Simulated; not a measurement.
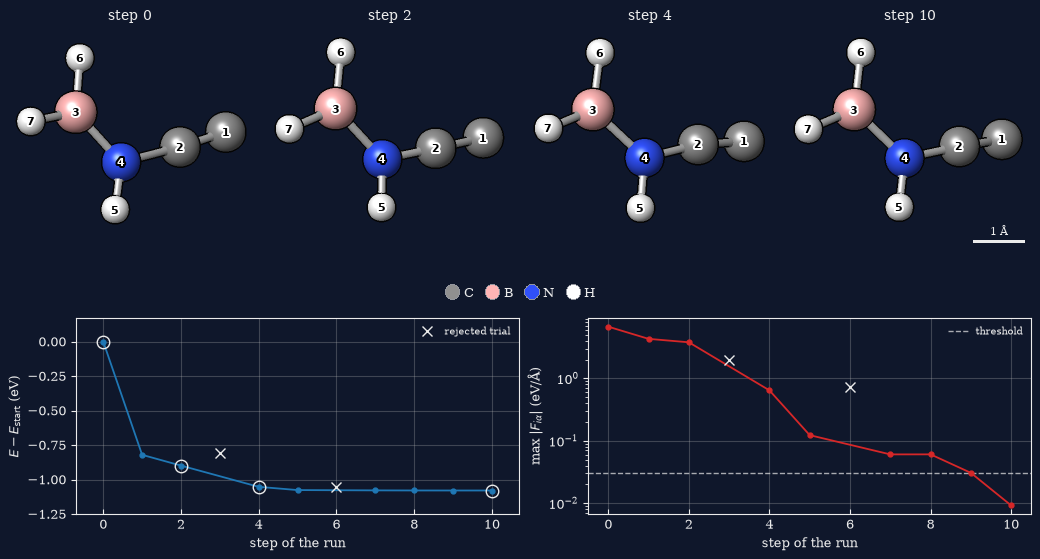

Frames of a relaxation of C₂H₃BN (multiplicity 2), marked on the history of the run. The picture is a ball-and-stick view, seen from a free direction.



Method: UKS PBE-D4/def2-SVP.

Input
```yaml
crystal:
  periodic: [false, false, false]
  atoms:
    - {symbol: C, position_ang: [-0.263267, -2.242109, 1.355986]}
    - {symbol: C, position_ang: [-0.340239, -1.310529, 0.583140]}
    - {symbol: B, position_ang: [0.488098, 0.961689, -0.159760]}
    - {symbol: N, position_ang: [-0.380265, -0.099991, -0.353909]}
    - {symbol: H, position_ang: [-1.048375, -0.074221, -1.124211]}
    - {symbol: H, position_ang: [1.262719, 0.991041, 0.689711]}
    - {symbol: H, position_ang: [0.493519, 1.890370, -0.838008]}
basis:
  gaussian: {orbitals: def2-SVP}
magnetization: {spin_polarized: true, initial_magnetization: 1}
hamiltonian: {xc: pbe, dispersion: d4}
relax: {f_tol: 0.03, max_steps: 250}
```

Command:
```bash
dft run in.yaml --threads 2 --pin off --events-out ev --progress --plain --max-ram 4352MiB
```

### Describe the path.

The atom that moves furthest after the best rigid fit is C1 (0.17 Å). By element the largest moves are C 0.17 Å, H 0.16 Å, N 0.11 Å, B 0.06 Å. Some distances before and after: C2–N4 1.531 → 1.336 Å, C1–C2 1.213 → 1.288 Å, B3–H6 1.150 → 1.208 Å, B3–N4 1.385 → 1.441 Å. Bond angles that change, for instance: C1–C2–N4 177.1° → 165.1°, H6–B3–H7 114.3° → 124.9°, C2–N4–B3 120.2° → 126.2°. The energy falls by 1.080 eV in 8 accepted moves (10 points after the start). The largest force component goes from 6.7 to 0.0092 eV/Å. The line search rejected the trial steps at points 3, 6 of the run, counted from 0. From step 0 to 2: C2 moves most (0.18 Å), energy −0.899 eV. From step 2 to 4: N4 moves most (0.09 Å), energy −0.154 eV. From step 4 to 10: C1 moves most (0.06 Å), energy −0.027 eV.

| step | E − E(0), eV | largest force component, eV/Å | note |
| --- | --- | --- | --- |
| 0 | 0.0000 | 6.7232 |  |
| 1 | -0.8210 | 4.2911 |  |
| 2 | -0.8990 | 3.7793 |  |
| 3 | -0.8075 | 1.9390 | rejected |
| 4 | -1.0529 | 0.6421 |  |
| 5 | -1.0764 | 0.1230 |  |
| 6 | -1.0514 | 0.7168 | rejected |
| 7 | -1.0786 | 0.0605 |  |
| 8 | -1.0793 | 0.0605 |  |
| 9 | -1.0795 | 0.0306 |  |
| 10 | -1.0795 | 0.0092 |  |

Cost: the run behind this (7 atoms in its input) took 28 s of wall time on 2 threads of Arm Neoverse V1. The host was shared, and the program was a development build.
